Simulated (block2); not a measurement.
# BClF (SMILES F[B]Cl) at DMRG/STO-6G

What is the vertical doublet–quartet gap of BClF at DMRG/STO-6G? 

Program for the calculation: block2 0.5.4.

3 further runs of the same task are left out: 1 that didn't finish, 2 set aside as unsound or not needed.

**1. The molecule**

The species is BClF (3 atoms), meant as a doublet with charge 0. SMILES: `F[B]Cl`. The shape is that of a GFN2-xTB optimisation.

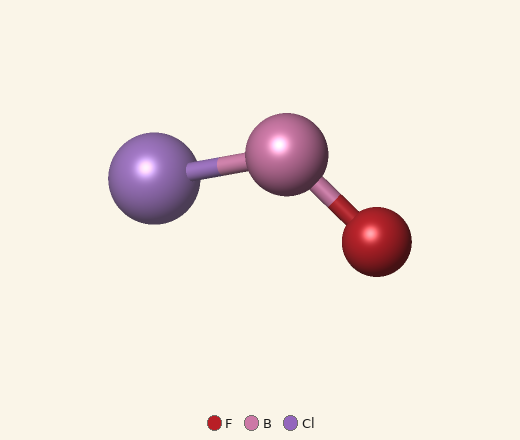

Viewed from a chosen angle; fluorine red, boron pink, chlorine purple.

**2. The energy at DMRG/STO-6G**

File job.py:

```python
import numpy as np
from pyscf import cc, dft, gto, mcscf, mp, scf
from pyblock2._pyscf.ao2mo import integrals as itg
from pyblock2.driver.core import DMRGDriver, SymmetryTypes

mol = gto.M(atom="""
F      0.99386366     2.01114103     0.74776463
B     -0.73924196     0.58003254    -0.33656022
Cl    -0.25462170    -2.59117356    -0.41122330
""", basis="sto-6g", unit="bohr", charge=0, spin=1, verbose=3)
print("basis functions         : %d" % (mol.nao))
mf = scf.ROHF(mol)
mf.conv_tol = 1e-10
mf.max_cycle = 200
mf.kernel()
if not mf.converged:
    mf = mf.newton().run(mf.mo_coeff, mf.mo_occ)
print("E(SCF)                  : %.10f" % (mf.e_tot))
# MP2, CCSD and CCSD(T) with the same frozen core
ref = scf.UHF(mol).run(mf.make_rdm1(), conv_tol=1e-10)
pt = mp.MP2(ref, frozen=7).run()
mycc = cc.CCSD(ref, frozen=7)
mycc.max_cycle = 150
mycc.kernel()
print("E(MP2)                  : %.10f" % (pt.e_tot))
if mycc.converged:
    print(f"CCSD total energy       : {mycc.e_tot:.10f}")
    print(f"CCSD(T) total energy    : {mycc.e_tot + mycc.ccsd_t():.10f}")
# a few density functionals on the same geometry and basis
ks = dft.UKS(mol, xc="pbe").set(conv_tol=1e-9, verbose=3).run(mf.make_rdm1())
if ks.converged:
    print("E(PBE)                  : %.8f" % (ks.e_tot))
ks = dft.UKS(mol, xc="r2scan").set(conv_tol=1e-9, verbose=3).run(mf.make_rdm1())
if ks.converged:
    print(f"E(r2SCAN)               : {ks.e_tot:.8f}")
ks = dft.UKS(mol, xc="pbe0").set(conv_tol=1e-9, verbose=3).run(mf.make_rdm1())
if ks.converged:
    print(f"E(PBE0)                 : {ks.e_tot:.8f}")
# natural orbitals of MP2 give a compact matrix product state
occ_no, mo = mcscf.addons.make_natural_orbitals(mp.MP2(mf.to_uhf(), frozen=7).run())
mf.mo_coeff = mo
ncas, n_elec, spin, ecore, h1e, g2e, orb_sym = itg.get_rhf_integrals(mf, ncore=7, ncas=12, pg_symm=False, g2e_symm=1)
driver = DMRGDriver(scratch="./tmp", symm_type=SymmetryTypes.SU2, stack_mem=1500 << 20, n_threads=1)
# order the orbitals along the chain
idx = driver.orbital_reordering(h1e, g2e, method="fiedler")
print("orbital order:", idx.tolist())
h1e = h1e[np.ix_(idx, idx)]
g2e = g2e[np.ix_(idx, idx, idx, idx)]
orb_sym = np.array(orb_sym)[idx]
driver.initialize_system(n_sites=ncas, n_elec=n_elec, spin=spin, orb_sym=orb_sym)
mpo = driver.get_qc_mpo(h1e=h1e, g2e=g2e, ecore=ecore, iprint=0)
occs = np.array([1.9] * 8 + [1.0] * 1 + [0.1] * 3)[idx]
ket = driver.get_random_mps(tag="GS", bond_dim=25, nroots=1, occs=occs)
bond_dims = [25] * 4 + [50] * 3 + [100] * 3
noises = [0.0001] * 4 + [0.0001] * 3 + [1e-05] * 3 + [0]
thrds = [1e-08] * 10
e = driver.dmrg(mpo, ket, n_sweeps=16, tol=1e-07, bond_dims=bond_dims, noises=noises, thrds=thrds, iprint=1)
ms, dws, es = driver.get_dmrg_results()
print("max discarded weight    : %.3e" % (dws[-1]))
print(f"E(final)                : {e:.10f}")
dm1 = driver.get_1pdm(ket)
print("natural occupations     :", np.round(np.linalg.eigvalsh(dm1)[::-1], 5).tolist())
c_act = mf.mo_coeff[:, 7:19][:, idx]
dm_ao = c_act @ dm1 @ c_act.T + 2 * mf.mo_coeff[:, :7] @ mf.mo_coeff[:, :7].T
print("dipole moment (debye)   :", np.round(scf.hf.dip_moment(mol, dm_ao, verbose=0), 4).tolist())
print(f"largest bipartite entropy: {max(driver.get_bipartite_entanglement(ket)):.4f}")
csf, coef = driver.get_csf_coefficients(ket, cutoff=0.08, iprint=1)
print("leading coefficient squared: %.4f" % (np.max(np.abs(coef)) ** 2))
# FCI check
ci = mcscf.CASCI(mf, 12, (9, 8))
ci.fix_spin_(ss=0.75)
ci.fcisolver.conv_tol = 1e-10
ci.fcisolver.max_cycle = 200
ci.kernel()
print(f"exact diagonalisation   : {ci.e_tot:.10f}")
```

Command:

```
python job.py
```

The log of the run:

```text
basis functions         : 19
converged SCF energy = -581.587476094081
E(SCF)                  : -581.5874760941
converged SCF energy = -581.588248764068  <S^2> = 0.75383908  2S+1 = 2.0038354
E(UMP2) = -581.645339078408  E_corr = -0.0570903143401236
E(SCS-UMP2) = -581.644853697492  E_corr = -0.0566049334245992
E(UCCSD) = -581.6558721570175  E_corr = -0.06762339294983784
E(MP2)                  : -581.6453390784
CCSD total energy       : -581.6558721570
UCCSD(T) correction = -0.00572279324469523
CCSD(T) total energy    : -581.6615949503
converged SCF energy = -582.402180353033  <S^2> = 0.75283148  2S+1 = 2.0028295
E(PBE)                  : -582.40218035
converged SCF energy = -582.704180599132  <S^2> = 0.75447705  2S+1 = 2.004472
E(r2SCAN)               : -582.70418060
converged SCF energy = -582.485160728283  <S^2> = 0.75291743  2S+1 = 2.0029153
E(PBE0)                 : -582.48516073
E(UMP2) = -581.64431528779  E_corr = -0.0568391937089185
E(SCS-UMP2) = -581.643770398162  E_corr = -0.0562943040804609
orbital order: [4, 7, 1, 6, 10, 9, 8, 11, 5, 0, 3, 2]

Sweep =    0 | Direction =  forward | Bond dimension =   25 | Noise =  1.00e-04 | Dav threshold =  1.00e-08
Time elapsed =      0.489 | E =    -581.6324540171 | DW = 4.13271e-05

Sweep =    1 | Direction = backward | Bond dimension =   25 | Noise =  1.00e-04 | Dav threshold =  1.00e-08
Time elapsed =      1.173 | E =    -581.6486595650 | DE = -1.62e-02 | DW = 2.95241e-04

Sweep =    2 | Direction =  forward | Bond dimension =   25 | Noise =  1.00e-04 | Dav threshold =  1.00e-08
Time elapsed =      1.857 | E =    -581.6553917749 | DE = -6.73e-03 | DW = 2.73724e-04

Sweep =    3 | Direction = backward | Bond dimension =   25 | Noise =  1.00e-04 | Dav threshold =  1.00e-08
Time elapsed =      2.594 | E =    -581.6585006262 | DE = -3.11e-03 | DW = 2.85223e-04

Sweep =    4 | Direction =  forward | Bond dimension =   50 | Noise =  1.00e-04 | Dav threshold =  1.00e-08
Time elapsed =      3.377 | E =    -581.6607772339 | DE = -2.28e-03 | DW = 2.40426e-05

Sweep =    5 | Direction = backward | Bond dimension =   50 | Noise =  1.00e-04 | Dav threshold =  1.00e-08
Time elapsed =      4.200 | E =    -581.6615688994 | DE = -7.92e-04 | DW = 5.26754e-05

Sweep =    6 | Direction =  forward | Bond dimension =   50 | Noise =  1.00e-04 | Dav threshold =  1.00e-08
Time elapsed =      5.528 | E =    -581.6617152371 | DE = -1.46e-04 | DW = 5.99703e-05

Sweep =    7 | Direction = backward | Bond dimension =  100 | Noise =  1.00e-05 | Dav threshold =  1.00e-08
Time elapsed =      7.651 | E =    -581.6619953318 | DE = -2.80e-04 | DW = 3.60779e-06

Sweep =    8 | Direction =  forward | Bond dimension =  100 | Noise =  1.00e-05 | Dav threshold =  1.00e-08
Time elapsed =     10.399 | E =    -581.6620283632 | DE = -3.30e-05 | DW = 4.76264e-06

Sweep =    9 | Direction = backward | Bond dimension =  100 | Noise =  1.00e-05 | Dav threshold =  1.00e-08
Time elapsed =     12.178 | E =    -581.6620461565 | DE = -1.78e-05 | DW = 5.37859e-06

Sweep =   10 | Direction =  forward | Bond dimension =  100 | Noise =  0.00e+00 | Dav threshold =  1.00e-08
Time elapsed =     14.063 | E =    -581.6620461771 | DE = -2.06e-08 | DW = 4.66981e-06

max discarded weight    : 4.670e-06
E(final)                : -581.6620461771
natural occupations     : [1.99965, 1.99946, 1.99681, 1.99135, 1.98976, 1.98166, 1.97551, 1.9693, 1.00469, 0.0445, 0.02684, 0.02047]
dipole moment (debye)   : [-0.0548, 1.4791, 0.127]
largest bipartite entropy: 0.2968
mps center changed (temporarily)
DTRIE T =      0.002
Number of CSF =          2 (cutoff =      0.08)
Sum of weights of included CSF =    0.949649349087267

CSF          0 222200-02222  =    0.969609225856215
CSF          1 2+220--02222  =    0.097505375348122
leading coefficient squared: 0.9401
CASCI E = -581.662071013013  E(CI) = -65.7585373616050  S^2 = 0.7500000
exact diagonalisation   : -581.6620710130
```

Run time: 31 s. Hardware: 1 thread of Intel Xeon at 2.50GHz (Skylake/Cascade Lake), shared host; peak memory 0.33 GiB.

**3. The quartet: the energy at DMRG/STO-6G**

File dmrg.py:

```python
import numpy as np
from pyscf import cc, dft, gto, mcscf, mp, scf
from pyblock2._pyscf.ao2mo import integrals as itg
from pyblock2.driver.core import DMRGDriver, SymmetryTypes

mol = gto.M(atom="""
F
B 1 1.320558
Cl 2 1.698072 1 118.16205
""", basis="sto-6g", spin=3, verbose=3, max_memory=2000)
print("basis functions = %d" % (mol.nao))
mf = scf.ROHF(mol)
mf.conv_tol = 1e-10
mf.max_cycle = 200
mf.kernel()
if not mf.converged:
    mf = mf.newton().run(mf.mo_coeff, mf.mo_occ)
print(f"SCF energy = {mf.e_tot:.10f}")
# single-reference ladder for comparison
ref = scf.UHF(mol).run(mf.make_rdm1(), conv_tol=1e-10)
pt = mp.MP2(ref, frozen=7).run()
mycc = cc.CCSD(ref, frozen=7)
mycc.max_cycle = 150
mycc.kernel()
print("E(MP2) = %.10f" % (pt.e_tot))
if mycc.converged:
    print("CCSD total energy = %.10f" % (mycc.e_tot))
    print(f"E(CCSD(T)) = {mycc.e_tot + mycc.ccsd_t():.10f}")
# a few density functionals on the same geometry and basis
ks = dft.UKS(mol, xc="pbe").set(conv_tol=1e-9, verbose=3).run(mf.make_rdm1())
if ks.converged:
    print(f"E(PBE) = {ks.e_tot:.8f}")
ks = dft.UKS(mol, xc="r2scan").set(conv_tol=1e-9, verbose=3).run(mf.make_rdm1())
if ks.converged:
    print("E(r2SCAN) = %.8f" % (ks.e_tot))
ks = dft.UKS(mol, xc="pbe0").set(conv_tol=1e-9, verbose=3).run(mf.make_rdm1())
if ks.converged:
    print("E(PBE0) = %.8f" % (ks.e_tot))
# rotate to MP2 natural orbitals
occ_no, mo = mcscf.addons.make_natural_orbitals(mp.MP2(mf.to_uhf(), frozen=7).run())
mf.mo_coeff = mo
ncas, n_elec, spin, ecore, h1e, g2e, orb_sym = itg.get_rhf_integrals(mf, ncore=7, ncas=12, pg_symm=False, g2e_symm=8)
dmrg = DMRGDriver(scratch="./tmp", symm_type=SymmetryTypes.SU2, stack_mem=1500 << 20, n_threads=1)
dmrg.initialize_system(n_sites=ncas, n_elec=n_elec, spin=spin, orb_sym=orb_sym)
mpo = dmrg.get_qc_mpo(h1e=h1e, g2e=g2e, ecore=ecore, iprint=1)
occs = np.array([1.9] * 7 + [1.0] * 3 + [0.1] * 2)
psi = dmrg.get_random_mps(tag="GS", bond_dim=50, nroots=1, occs=occs)
bond_dims = [50] * 4 + [100] * 4
noises = [0.0001] * 4 + [1e-05] * 4 + [0]
thrds = [1e-09] * 8
e = dmrg.dmrg(mpo, psi, n_sweeps=14, tol=1e-06, bond_dims=bond_dims, noises=noises, thrds=thrds, iprint=1)
ms, dws, es = dmrg.get_dmrg_results()
print("max discarded weight = %.3e" % (dws[-1]))
print("E(final) = %.10f" % (e))
csf, coef = dmrg.get_csf_coefficients(psi, cutoff=0.1, iprint=1)
print(f"leading coefficient squared = {np.max(np.abs(coef)) ** 2:.4f}")
# exact diagonalisation in the same space
ci = mcscf.CASCI(mf, 12, (10, 7))
ci.fix_spin_(ss=3.75)
ci.fcisolver.conv_tol = 1e-10
ci.fcisolver.max_cycle = 200
ci.kernel()
print("E(FCI) = %.10f" % (ci.e_tot))
```

Command:

```
python dmrg.py
```

The log of the run:

```text
basis functions = 19
converged SCF energy = -581.298375284048
SCF energy = -581.2983752840
SCF not converged.
SCF energy = -581.299760039987 after 50 cycles  <S^2> = 3.7524911  2S+1 = 4.0012454
E(UMP2) = -581.341330259916  E_corr = -0.0415702199283735
E(SCS-UMP2) = -581.340106299132  E_corr = -0.0403462591442756
E(UCCSD) = -581.3704878442946  E_corr = -0.07072780430720496
E(MP2) = -581.3413302599
CCSD total energy = -581.3704878443
UCCSD(T) correction = -0.00440055747365242
E(CCSD(T)) = -581.3748884018

WARN: HOMO 0.0744769868936522 >= LUMO -0.167325240612613

WARN: HOMO 0.0434421809471446 >= LUMO -0.117443335982231

WARN: HOMO 0.0666857523930156 >= LUMO -0.247061708608285

WARN: HOMO 0.059341448758525 >= LUMO -0.248272027649193

WARN: HOMO 0.0577212183376704 >= LUMO -0.25188962611582

WARN: HOMO 0.0592720997455695 >= LUMO -0.252367626525832

WARN: HOMO 0.0590891858373467 >= LUMO -0.252176279362281

WARN: HOMO 0.0591041878045725 >= LUMO -0.25217678328943

WARN: HOMO 0.0591042423841288 >= LUMO -0.252176929710728

WARN: HOMO 0.0591040232571354 >= LUMO -0.252177096117909

WARN: HOMO 0.0591040778492574 >= LUMO -0.252177042996565

converged SCF energy = -582.127382667746  <S^2> = 3.7508732  2S+1 = 4.0004366
E(PBE) = -582.12738267

WARN: HOMO 0.0545305034636266 >= LUMO -0.187699770162996

WARN: HOMO 0.0170708043011701 >= LUMO -0.141589546633847

WARN: HOMO 0.0391294069268771 >= LUMO -0.2402574125754

WARN: HOMO 0.0325898919872011 >= LUMO -0.255016906976597

WARN: HOMO 0.0340487534028348 >= LUMO -0.254522062815251

WARN: HOMO 0.0357272293853605 >= LUMO -0.25461829820292

WARN: HOMO 0.0357635513957174 >= LUMO -0.254242778595208

WARN: HOMO 0.035781201925166 >= LUMO -0.254255149313005

WARN: HOMO 0.0357639275186523 >= LUMO -0.254250912758876

WARN: HOMO 0.0357642781787276 >= LUMO -0.25425510862919

WARN: HOMO 0.0357630899772516 >= LUMO -0.254256938049677

converged SCF energy = -582.431440220656  <S^2> = 3.7509943  2S+1 = 4.0004971
E(r2SCAN) = -582.43144022

WARN: HOMO 0.00810758048118942 >= LUMO -0.191971624149013

WARN: HOMO -0.0216244378494974 >= LUMO -0.207727689736544

WARN: HOMO 0.000331085090620187 >= LUMO -0.219704828072386

WARN: HOMO -0.0134077835206679 >= LUMO -0.220475969712859

WARN: HOMO -0.00850303776491218 >= LUMO -0.221205105754626

WARN: HOMO -0.00862906736745167 >= LUMO -0.220496644105724

WARN: HOMO -0.00816483961526948 >= LUMO -0.220202394276623

WARN: HOMO -0.00825680403868911 >= LUMO -0.220248645345529

WARN: HOMO -0.00828292002100262 >= LUMO -0.220265025091503

WARN: HOMO -0.00827487577920849 >= LUMO -0.22025985515458

WARN: HOMO -0.00827420783973859 >= LUMO -0.220259427345748

WARN: HOMO -0.00827405483122057 >= LUMO -0.220259256603538

converged SCF energy = -582.206150688457  <S^2> = 3.7516465  2S+1 = 4.0008231
E(PBE0) = -582.20615069
E(UMP2) = -581.344484060734  E_corr = -0.0461087766861077
E(SCS-UMP2) = -581.342570889602  E_corr = -0.0441956055541942
integral symmetrize error =  0.0
integral cutoff error =  0.0
mpo terms =      11806

Build MPO | Nsites =    12 | Nterms =      11806 | Algorithm = FastBIP | Cutoff = 1.00e-20
 Site =     0 /    12 .. Mmpo =    13 DW = 0.00e+00 NNZ =       13 SPT = 0.0000 Tmvc = 0.002 T = 0.009
 Site =     1 /    12 .. Mmpo =    45 DW = 0.00e+00 NNZ =      130 SPT = 0.7778 Tmvc = 0.003 T = 0.008
 Site =     2 /    12 .. Mmpo =    68 DW = 0.00e+00 NNZ =      478 SPT = 0.8438 Tmvc = 0.003 T = 0.010
 Site =     3 /    12 .. Mmpo =    98 DW = 0.00e+00 NNZ =      685 SPT = 0.8972 Tmvc = 0.003 T = 0.011
 Site =     4 /    12 .. Mmpo =   136 DW = 0.00e+00 NNZ =     1043 SPT = 0.9217 Tmvc = 0.003 T = 0.011
 Site =     5 /    12 .. Mmpo =   182 DW = 0.00e+00 NNZ =     1353 SPT = 0.9453 Tmvc = 0.003 T = 0.013
 Site =     6 /    12 .. Mmpo =   136 DW = 0.00e+00 NNZ =     5365 SPT = 0.7832 Tmvc = 0.003 T = 0.019
 Site =     7 /    12 .. Mmpo =    98 DW = 0.00e+00 NNZ =     1035 SPT = 0.9223 Tmvc = 0.001 T = 0.006
 Site =     8 /    12 .. Mmpo =    68 DW = 0.00e+00 NNZ =      691 SPT = 0.8963 Tmvc = 0.001 T = 0.004
 Site =     9 /    12 .. Mmpo =    46 DW = 0.00e+00 NNZ =      417 SPT = 0.8667 Tmvc = 0.000 T = 0.003
 Site =    10 /    12 .. Mmpo =    14 DW = 0.00e+00 NNZ =      206 SPT = 0.6801 Tmvc = 0.000 T = 0.001
 Site =    11 /    12 .. Mmpo =     1 DW = 0.00e+00 NNZ =       14 SPT = 0.0000 Tmvc = 0.000 T = 0.000
Ttotal =      0.097 Tmvc-total = 0.024 MPO bond dimension =   182 MaxDW = 0.00e+00
NNZ =        11430 SIZE =        96932 SPT = 0.8821

Rank =     0 Ttotal =      0.099 MPO method = FastBipartite bond dimension =     182 NNZ =        11430 SIZE =        96932 SPT = 0.8821

Sweep =    0 | Direction =  forward | Bond dimension =   50 | Noise =  1.00e-04 | Dav threshold =  1.00e-09
Time elapsed =      0.704 | E =    -581.3572183451 | DW = 1.27361e-07

Sweep =    1 | Direction = backward | Bond dimension =   50 | Noise =  1.00e-04 | Dav threshold =  1.00e-09
Time elapsed =      1.998 | E =    -581.3731391765 | DE = -1.59e-02 | DW = 7.39993e-05

Sweep =    2 | Direction =  forward | Bond dimension =   50 | Noise =  1.00e-04 | Dav threshold =  1.00e-09
Time elapsed =      3.266 | E =    -581.3737014097 | DE = -5.62e-04 | DW = 8.95616e-05

Sweep =    3 | Direction = backward | Bond dimension =   50 | Noise =  1.00e-04 | Dav threshold =  1.00e-09
Time elapsed =      4.827 | E =    -581.3738590115 | DE = -1.58e-04 | DW = 1.07283e-04

Sweep =    4 | Direction =  forward | Bond dimension =  100 | Noise =  1.00e-05 | Dav threshold =  1.00e-09
Time elapsed =      7.167 | E =    -581.3740572527 | DE = -1.98e-04 | DW = 6.91563e-07

Sweep =    5 | Direction = backward | Bond dimension =  100 | Noise =  1.00e-05 | Dav threshold =  1.00e-09
Time elapsed =      9.342 | E =    -581.3741907369 | DE = -1.33e-04 | DW = 6.77393e-06

Sweep =    6 | Direction =  forward | Bond dimension =  100 | Noise =  1.00e-05 | Dav threshold =  1.00e-09
Time elapsed =     12.609 | E =    -581.3742316109 | DE = -4.09e-05 | DW = 7.73815e-06

Sweep =    7 | Direction = backward | Bond dimension =  100 | Noise =  1.00e-05 | Dav threshold =  1.00e-09
Time elapsed =     15.472 | E =    -581.3742336424 | DE = -2.03e-06 | DW = 8.93183e-06

Sweep =    8 | Direction =  forward | Bond dimension =  100 | Noise =  0.00e+00 | Dav threshold =  1.00e-07
Time elapsed =     17.475 | E =    -581.3742384099 | DE = -4.77e-06 | DW = 7.45549e-06

Sweep =    9 | Direction = backward | Bond dimension =  100 | Noise =  0.00e+00 | Dav threshold =  1.00e-07
Time elapsed =     19.538 | E =    -581.3742385375 | DE = -1.28e-07 | DW = 7.47385e-06

max discarded weight = 7.474e-06
E(final) = -581.3742385375
DTRIE T =      0.002
Number of CSF =          4 (cutoff =       0.1)
Sum of weights of included CSF =    0.916527143596636

CSF          0 2222222---00  =    0.864488728968971
CSF          1 222222-2--00  =    0.324428862255325
CSF          2 22222-22--00  =   -0.222634709308927
CSF          3 2222-222--00  =    0.119858585962348
leading coefficient squared = 0.7473
CASCI E = -581.374255827103  E(CI) = -65.4697285315131  S^2 = 3.7500000
E(FCI) = -581.3742558271
```

It took 37 s on 1 thread of Intel Xeon at 2.50GHz (Skylake/Cascade Lake), shared host; peak memory 0.33 GiB.

**4. Outcome**

Level: DMRG/STO-6G, 7 core orbitals frozen.

```
                                                                   quantity          value
                                           run 1, DMRG/STO-6G: total energy  -581.66205 Eh
run 1, DMRG/STO-6G: dipole moment (of the density that the program reports)         1.49 D
                                                      quartet: total energy  -581.37424 Eh
                           vertical energy of the quartet above the doublet       7.832 eV
```

At this shape the quartet lies 7.83 eV (756 kJ/mol) above the doublet. In a minimal basis such a difference can be off by several eV, whatever the method.
